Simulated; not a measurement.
# Calculations on AlNH₅OF

### Relaxation

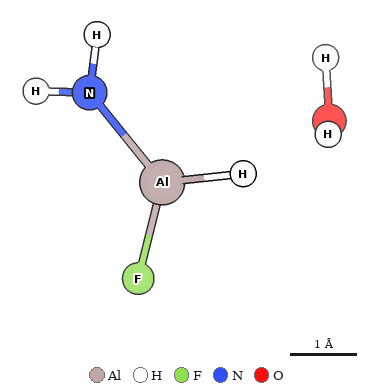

This is the input geometry for a relaxation of AlNH5OF. The picture is a ball-and-stick view, seen face on.

The run was meant to prepare an end point of a later path (reaction) calculation, from a guessed geometry; whether the relaxed structure still is that end point isn't judged here.

The calculation used RKS PBE0/6-31G*.

Input
```yaml
crystal:
  periodic: [false, false, false]
  atoms:
    - { symbol: Al, position_ang: [-0.043114, -0.158232, -0.200182] }
    - { symbol: H, position_ang: [-0.09258, -0.244339, 1.367384] }
    - { symbol: F, position_ang: [1.415321, -0.162621, -0.984154] }
    - { symbol: "N", position_ang: [-1.548207, -0.271836, -1.11808] }
    - { symbol: H, position_ang: [-2.459809, -0.379718, -0.695179] }
    - { symbol: H, position_ang: [-1.629378, -0.219591, -2.125296] }
    - { symbol: O, position_ang: [-0.257381, 2.413543, 1.268922] }
    - { symbol: H, position_ang: [-1.194497, 2.656597, 1.261028] }
    - { symbol: H, position_ang: [-0.223455, 1.573597, 1.786756] }
basis:
  gaussian: { orbitals: "6-31G*" }
hamiltonian:
  xc: pbe0
relax:
  f_tol: 0.03
  max_steps: 50
```

Launched with:
```bash
dft run input.yaml --threads 1 --pin off --max-ram 2048MiB --backend cpu --events-out ev --progress --plain --runs-dir out
```

**What does the optimiser find from here?**

H8 moves most after the best rigid fit: 1.28 Å. By element the largest moves are H 1.28 Å, O 0.73 Å, N 0.66 Å, Al 0.37 Å, F 0.30 Å. Near-neighbour distances that change, for instance: Al1–H8 3.374 → 2.148 Å, Al1–O7 2.970 → 1.997 Å, Al1–N4 1.767 → 1.848 Å, O7–H8 0.968 → 1.003 Å. New bonds form, among them: Al1–O7 (2.97 → 2.00 Å). Bond angles that change, for instance: Al1–N4–H6 125.6° → 119.5°, Al1–N4–H5 123.9° → 118.3°, H8–O7–H9 104.5° → 108.6°. Over 14 geometry steps the energy falls by 0.855 eV. The largest force component goes from 0.92 to 0.012 eV/Å.

Step by step:

| step | E − E(0), eV | largest force component, eV/Å |
| --- | --- | --- |
| 0 | 0.0000 | 0.9166 |
| 1 | -0.0640 | 1.9093 |
| 2 | -0.2535 | 2.4171 |
| 3 | -0.5358 | 1.3996 |
| 4 | -0.6439 | 0.9375 |
| 5 | -0.7000 | 0.7153 |
| 6 | -0.7620 | 0.4476 |
| 7 | -0.7898 | 0.1555 |
| 8 | -0.8200 | 0.6677 |
| 9 | -0.8472 | 0.4315 |
| 10 | -0.8525 | 0.1092 |
| 11 | -0.8546 | 0.1158 |
| 12 | -0.8552 | 0.0309 |
| 13 | -0.8552 | 0.0307 |
| 14 | -0.8552 | 0.0123 |

The structure at the end:

```xyz
9

Al    0.0206    0.0221    0.1129
H     0.0399   -0.8576    1.4422
F     1.3906    0.0964   -0.8288
N    -1.6006    0.2638   -0.7400
H    -2.3676   -0.3553   -0.5006
H    -1.6213    0.4038   -1.7446
O    -0.2858    1.8808    0.7742
H    -1.1752    1.7949    0.3177
H    -0.4337    1.9585    1.7283
```

The end point in the same view:

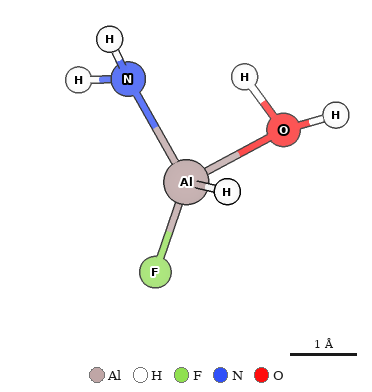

### Relaxation

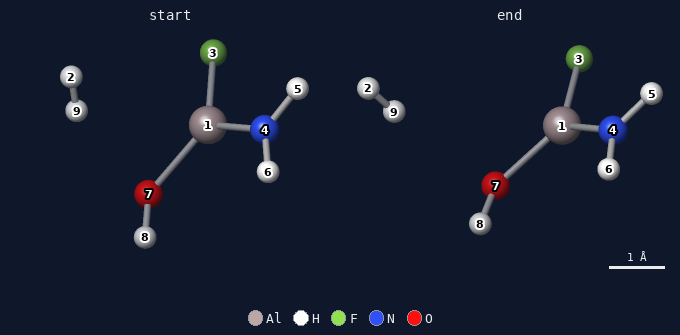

The structure of AlNH5OF before (left) and after (right) a relaxation, at one scale.

Style: ball-and-stick. Shown at a tilt.

The run was meant to prepare an end point of a later path (reaction) calculation, from a guessed geometry; whether the relaxed structure still is that end point isn't judged here.

The calculation used an electronic-structure code, RKS PBE0/6-31G*. (no spin polarisation; force threshold 0.03 eV/Å; at most 50 steps)

Describe what moved and what it gained.

The energy falls by 0.090 eV in 16 accepted moves (17 points after the start). The largest force component goes from 1.5 to 0.027 eV/Å. The line search rejected the trial step at point 13 of the run, counted from 0. The forces were under the threshold at step 12 (counted from 0), but the run went on from there. The largest move after the best rigid fit is that of H2, 0.83 Å. Largest moves by element: H 0.83 Å, F 0.51 Å, Al 0.27 Å, O 0.20 Å, N 0.15 Å. Near-neighbour distances that change, for instance: Al1–O7 1.748 → 1.705 Å, H2–H9 0.712 → 0.746 Å, Al1–F3 1.645 → 1.650 Å. Among the angles between lasting bonds that change: Al1–O7–H8 118.8° → 121.5°.

Limits of the set-up: the start holds two separate molecules, 2.2 Å apart at their closest, whose relative position is a soft coordinate and is computed without a dispersion correction.

### Path

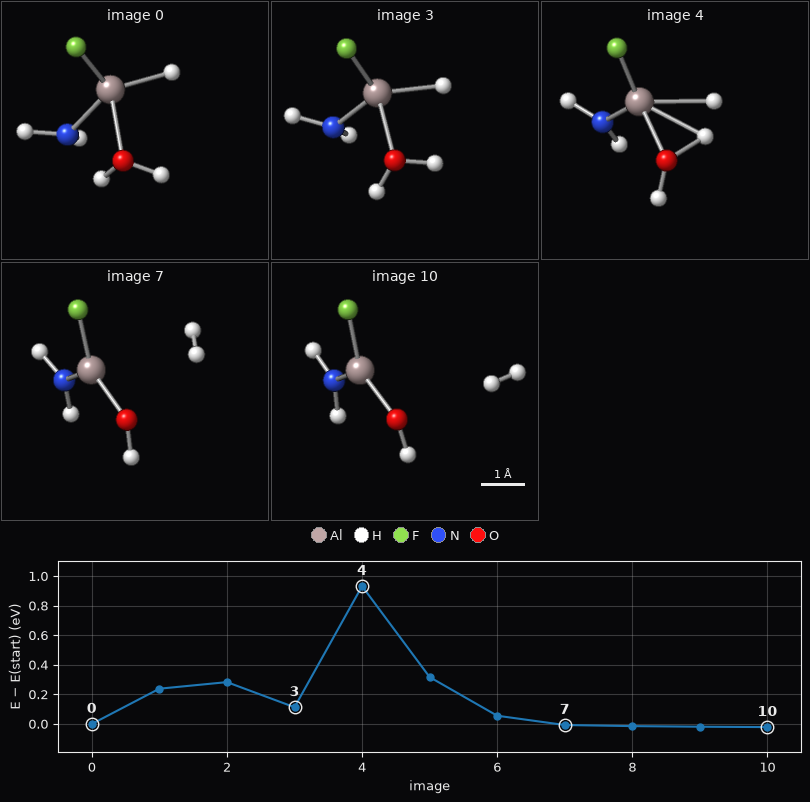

A search for the minimum-energy path of AlNH5OF by the nudged elastic band. Images are numbered from 0 (start) to 10 (end). A ball-and-stick model, seen from a free direction.

All numbers below come from RKS PBE0/6-31G*. Run with 9 movable images; climbing image; force threshold 0.05 eV/Å; iteration limit 60; starting path through a guess of the saddle point.

**Read off the barrier and say what moves.**

Forward barrier 0.93 eV, backward barrier 0.95 eV, with image 4 at the top; the reaction energy is −0.02 eV. The profile has 2 maxima (images 2, 4) with a dip at image 3 (+0.11 eV), so the process runs in steps. The path has more than one stage, and so few images may leave a stage unresolved. Breaking: Al–H (1.59 → 3.74 Å), H–O (0.97 → 2.51 Å). Forming: H–H (2.87 → 0.75 Å). The band converged in 30 iterations. The largest component of the band force went from 9.6 to 0.03 eV/Å. The climbing image converged on the top of the path. Its vibrational analysis gives one imaginary mode (1271i cm⁻¹), as a transition state must have.

The run took 5.2 min on 1 thread of AMD EPYC 9R45 96-Core Processor (Zen 5), on a shared host, peak memory 0.18 GiB.
